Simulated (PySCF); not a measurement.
# doublet [SiF4]+ at 6 levels

Wanted: a comparison of 6 runs (U-r2SCAN/6-311+G**, UB3LYP/6-311+G**, UM06-L/6-311+G**, UPBE/6-311+G**, UPBE0/6-311+G**, UTPSS/6-311+G**) of doublet [SiF4]+. 

Program for the calculation: PySCF 2.14.0.

4 further runs of the same task are left out: 1 that didn't finish, 3 set aside as unsound or not needed.

**1. Starting point**

The species is [SiF4]+ (5 atoms), meant as a doublet with charge +1. As SMILES of the parent species, `F[Si](F)(F)F`. The coordinates come from a PBE0-D4/def2-TZVP relaxation. That shape belongs to the parent species and isn't relaxed for this state.

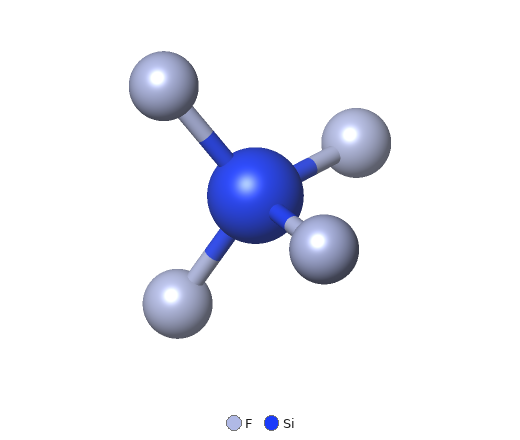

The structure, seen from a chosen angle (fluorine light blue, silicon blue).

**2. The energy at U-r2SCAN/6-311+G(d,p) (run 1)**

File input.py:

```python
from pyscf import gto, dft

molecule = gto.Mole()
molecule.atom = '''
F    0.143200  -0.791930   1.338460
Si   0.000000   0.000000   0.000000
F   -1.047100   1.144420   0.181750
F   -0.477230  -0.967810  -1.129040
F    1.381130   0.615320  -0.391170
'''
molecule.verbose = 3
molecule.basis = '6-311+g**'
molecule.charge = 1
molecule.spin = 1
molecule.max_memory = 1860
molecule.build()

myscf = dft.UKS(molecule, xc='r2scan')
myscf.grids.level = 5
myscf.conv_tol = 1e-10
myscf.kernel()
if not myscf.converged:
    myscf = myscf.newton().run(myscf.mo_coeff, myscf.mo_occ)

e_final = myscf.e_tot
print(f'total energy: {e_final:.8f} hartree')
```

The run is started by

```bash
OMP_NUM_THREADS=1 python input.py
```

Log:

```text
WARN: HOMO -0.495848117216696 >= LUMO -0.4958481172167

WARN: HOMO -0.686595352771859 >= LUMO -0.685647830944711

converged SCF energy = -688.513470410695  <S^2> = 0.7538558  2S+1 = 2.0038521
total energy: -688.51347041 hartree
```

Run time: 4.9 min. Hardware: 1 thread of Arm Neoverse N1, shared host; peak memory 0.7 GiB.

**3. The energy at UB3LYP/6-311+G(d,p) (run 2)**

File geometry.xyz:

```xyz
5

F      0.143200    -0.791930     1.338460
Si     0.000000     0.000000     0.000000
F     -1.047100     1.144420     0.181750
F     -0.477230    -0.967810    -1.129040
F      1.381130     0.615320    -0.391170
```

File job.py:

```python
from pyscf import gto, dft

mol = gto.M(
    atom='geometry.xyz',
    basis='6-311+g**',
    spin=1,
    max_memory=1860,
    charge=1,
    verbose=3,
)

mf = dft.UKS(mol)
mf.xc = 'b3lyp'
mf.grids.level = 5
mf.conv_tol = 1e-10
mf.kernel()
if not mf.converged:
    mf = mf.newton().run(mf.mo_coeff, mf.mo_occ)

etot = mf.e_tot
print('E = %.10f Eh' % etot)
```

The run is started by

```bash
OMP_NUM_THREADS=1 python job.py
```

Log:

```text
WARN: HOMO -0.524955298908383 >= LUMO -0.524955298908384

converged SCF energy = -688.697749132272  <S^2> = 0.7558934  2S+1 = 2.0058847
E = -688.6977491323 Eh
```

It took 2.3 min on 1 thread of Arm Neoverse N1, shared host; peak memory 0.67 GiB.

Runs 3 to 5 aren't shown in full; the table further down has their settings and results.

**4. A single-point energy at UTPSS/6-311+G(d,p) (run 6)**

File run.py:

```python
from pyscf import gto, dft

system = gto.M(
    atom='''
F    0.143200  -0.791930   1.338460
Si   0.000000   0.000000   0.000000
F   -1.047100   1.144420   0.181750
F   -0.477230  -0.967810  -1.129040
F    1.381130   0.615320  -0.391170
''',
    max_memory=1860,
    basis='6-311+g**',
    spin=1,
    charge=1,
    verbose=3,
)

calc0 = dft.UKS(system)
calc0.xc = 'tpss'
calc0.conv_tol = 1e-10
calc0.grids.level = 5
calc0.kernel()
if not calc0.converged:
    calc0 = calc0.newton().run(calc0.mo_coeff, calc0.mo_occ)

etot = calc0.e_tot
print('E(%s) = %.9f' % ('TPSS', etot))
```

The run is started by

```bash
OMP_NUM_THREADS=1 python run.py
```

Log:

```text
WARN: HOMO -0.478827331138737 >= LUMO -0.478827331138744

converged SCF energy = -688.745620115877  <S^2> = 0.75261176  2S+1 = 2.0026101
E(TPSS) = -688.745620116
```

It took 5.3 min on 1 thread of Arm Neoverse N1, shared host; peak memory 0.7 GiB.

**5. Overview of the runs**

| run | level | energy (Eh) | HOMO energy (eV) | LUMO energy (eV) | ⟨S²⟩ | wall time |
| --- | --- | --- | --- | --- | --- | --- |
| 1 | U-r2SCAN/6-311+G** | -688.513470 | -18.94 | -18.68 | 0.754 | 4.9 min |
| 2 | UB3LYP/6-311+G** | -688.697749 | -20.04 | -18.38 | 0.756 | 2.3 min |
| 3 | UM06-L/6-311+G** | -688.635698 | -18.83 | -18.55 | 0.754 | 5 min |
| 4 | UPBE/6-311+G** | -688.186025 | -18.44 | -18.38 | 0.752 | 3.1 min |
| 5 | UPBE0/6-311+G** | -688.171471 | -20.27 | -18.23 | 0.757 | 2.5 min |
| 6 | UTPSS/6-311+G** | -688.745620 | -18.57 | -18.37 | 0.753 | 5.3 min |

**6. Results**

| quantity | value |
| --- | --- |
| run 6: total energy | -688.74562 Eh |
| run 6: HOMO energy (highest over α and β) | -18.57 eV |
| run 6: LUMO energy (lowest over α and β) | -18.37 eV |
| run 6: ⟨S²⟩ | 0.753 |

In words: Totals of different functionals can't be ranked against each other. All runs together took 23 min, the longest 5.3 min.
